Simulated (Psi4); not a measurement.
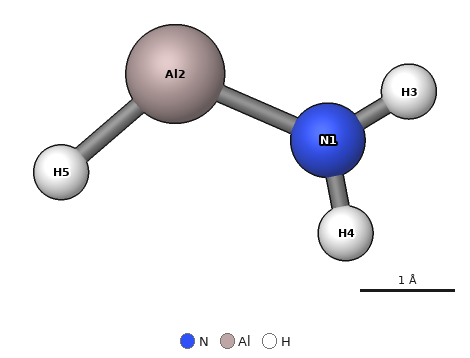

*The structure (ball-and-stick view, seen on its broad side; atoms are numbered from 1 in the order of the input). Sticks mark near contacts.*

Bond lengths as drawn: Al–H 1.60 Å, Al–N 1.77 Å and H–N 1.01 Å.

**Excited-state calculation of AlNH$_{3}$**

- system: AlNH$_{3}$, multiplicity 2
- method: TDHF/6-311G*, RHF, sfX2C (Psi4 1.11)

The geometry comes from this level: PBE0-D4/def2-TZVP.

Input (input.inp):
```python
memory 1.6 GB

molecule molecule1 {
  0 2
  N     -0.22034207    -1.24873102     0.33089104
  Al     1.58094488     1.57584262     0.22827892
  H      0.28062433    -2.84460474     1.23871547
  H     -1.90919030    -1.47927761    -0.52421003
  H      0.36244947     3.85768691    -1.35191007
  units bohr
  no_reorient
  no_com
}

set basis 6-311G*
set reference rhf
set scf_type pk
set save_jk true
set relativistic x2c

from psi4.driver.procrouting.response.scf_response import tdscf_excitations
E, wfn = energy('scf', return_wfn=True)
states = tdscf_excitations(wfn, states=3, tda=False)
print_variables()
```

Run on 1 thread of Intel Xeon (Granite Rapids), 12 GiB of memory available, shared host.

Run as:
```bash
psi4 -i input.inp -o input.out -n 1
```

Log:
```
Psi4 1.11 release

Relativistic analytic gradients are not implemented yet, re-routing to finite differences.

   => Loading Basis Set <=

    Name: 6-311G*
    Role: ORBITAL
    Keyword: BASIS

         ---------------------------------------------------------
                                   SCF
                              RHF Reference
                        1 Threads,   1525 MiB Core
         ---------------------------------------------------------

  ==> Geometry <==

    Molecular point group: c1
    Full point group: C1

    Geometry (in Bohr), charge = 0, multiplicity = 2:

       Center              X                  Y                   Z               Mass
    ------------   -----------------  -----------------  -----------------  -----------------
         N           -0.220342070000    -1.248731020000     0.330891040000    14.003074004430
         AL           1.580944880000     1.575842620000     0.228278920000    26.981538530000
         H            0.280624330000    -2.844604740000     1.238715470000     1.007825032230
         H           -1.909190300000    -1.479277610000    -0.524210030000     1.007825032230
         H            0.362449470000     3.857686910000    -1.351910070000     1.007825032230

  Running in c1 symmetry.

  Rotational constants: A =      2.71005  B =      0.35286  C =      0.31226 [cm^-1]
  Rotational constants: A =  81245.12289  B =  10578.34206  C =   9361.32807 [MHz]
  Nuclear repulsion =   46.235092004163874

  Charge       = 0
  Multiplicity = 2
  Electrons    = 23
  Nalpha       = 12
  Nbeta        = 11

  ==> Algorithm <==

  SCF Algorithm Type is PK.
  DIIS enabled.
  MOM disabled.
  Fractional occupation disabled.
  Guess Type is SAD.
  Energy threshold   = 1.00e-06
  Density threshold  = 1.00e-06
  Integral threshold = 1.00e-12

  ==> Primary Basis <==

  Basis Set: 6-311G*
    Blend: 6-311G*
    Number of shells: 29
    Number of basis functions: 53
    Number of Cartesian functions: 55
    Spherical Harmonics?: true
    Max angular momentum: 2

RuntimeError:
Fatal Error: RHF: RHF reference is only for singlets.

Printing out the relevant lines from the Psithon --> Python processed input file:
    core.set_global_option("REFERENCE", "rhf")
    core.set_global_option("SCF_TYPE", "pk")
    core.set_global_option("SAVE_JK", "true")
    core.set_global_option("RELATIVISTIC", "x2c")
    from psi4.driver.procrouting.response.scf_response import tdscf_excitations
--> E, wfn = energy('scf', return_wfn=True)
    states = tdscf_excitations(wfn, states=3, tda=False)
    print_variables()

!----------------------------------------------------------------------------------!
!                                                                                  !
! Fatal Error: RHF: RHF reference is only for singlets.                            !
!                                                                                  !
!----------------------------------------------------------------------------------!

    Psi4 run time: 0:00:00.13
```

What the run reported:

```tsv
quantity	value
outcome	refused by the program
```

What went wrong:

Some settings of this run were drawn to be unusual or wrong (reference set to RHF (from UHF)). The program refused the input: “Fatal Error: RHF: RHF reference is only for singlets.”

Cost: the Psi4 run behind this (5 atoms in its input) lasted 1.5 s of wall time on one thread of Intel Xeon 6975P-C (Granite Rapids). The machine was shared with other jobs, which can slow a run.
